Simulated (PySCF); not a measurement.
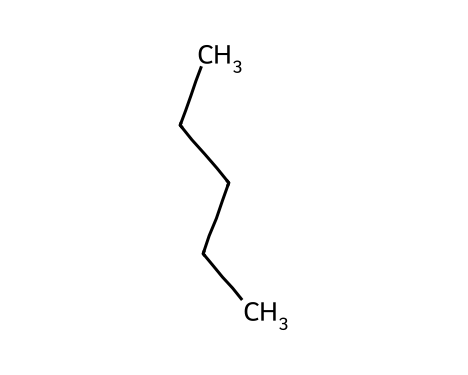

Structural formula above. The computed structure is the end point of a PBE0-D3(BJ)/def2-SVP optimisation. No frequency run is at hand to confirm it as a minimum.

Describe the 3D structure.

The molecule is C₅H₁₂. Its SMILES string is `CCCCC`. It has no ring. This geometry has C2v symmetry. Coordination: 5 C tetrahedral.

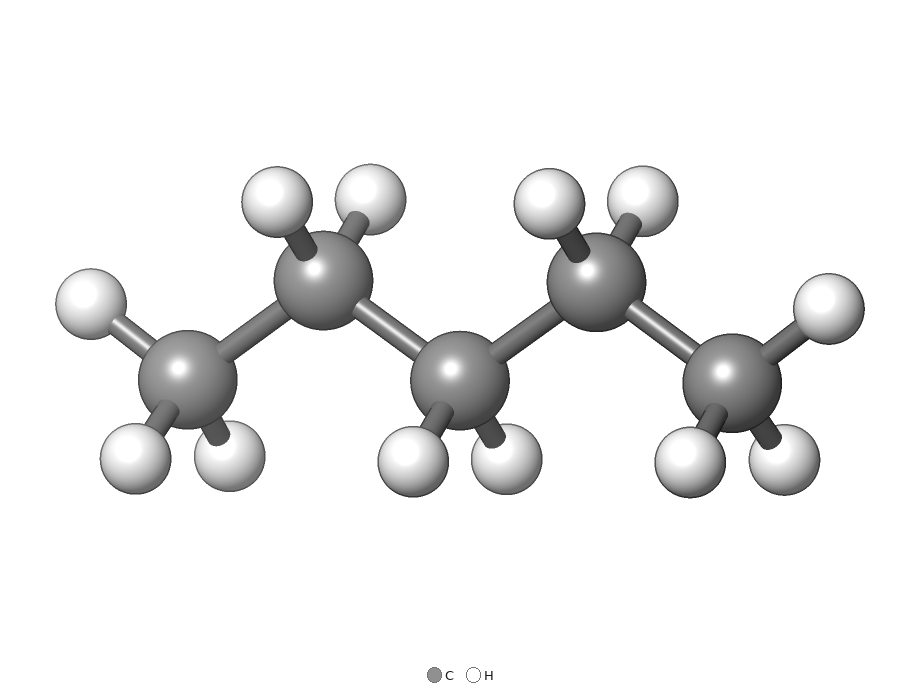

Run time: the PBE0-D3(BJ)/def2-SVP geometry optimisation behind this (17 atoms in its input) took 23 s of wall time on one thread (processor not recorded).
